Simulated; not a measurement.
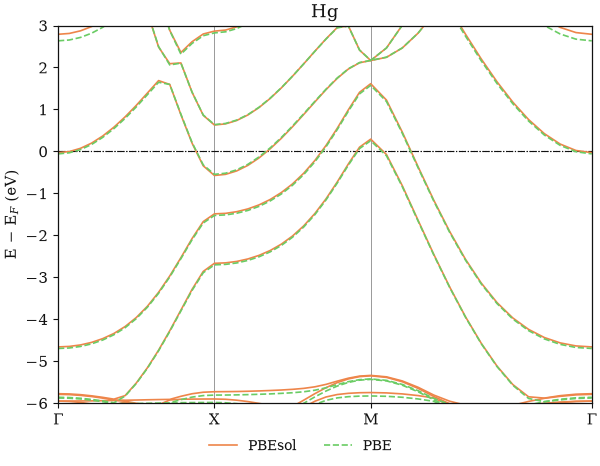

Band structures of Hg (sheet), 2 atoms in the cell, by two methods on the same cell. Each is counted from its own Fermi level.

> What changes from one method to the other?

Both give a metal. The 4 bands that come within 1 eV of the Fermi level differ by 0.04 eV on average and by 0.17 eV at most (between M and Γ).

Settings. PBEsol: DFT PBEsol, scalar-relativistic, plane waves, PAW, no spin polarisation, 18×18×1 k mesh, 420 eV cutoff. PBE: DFT PBE, scalar-relativistic, plane waves, PAW, no spin polarisation, 18×18×1 k mesh, 420 eV cutoff, Gaussian smearing of 0.1 eV.

The structure is an invented one, so it need not be a known or stable phase. Spin-orbit coupling is left out, which matters for Hg.

Of two timed runs behind this (inputs of 2 atoms), the shorter needed 36 s of wall time and the longer 40 s, on one thread of Intel Xeon 6975P-C (Granite Rapids). The hosts were shared with other jobs. The program was a development build.
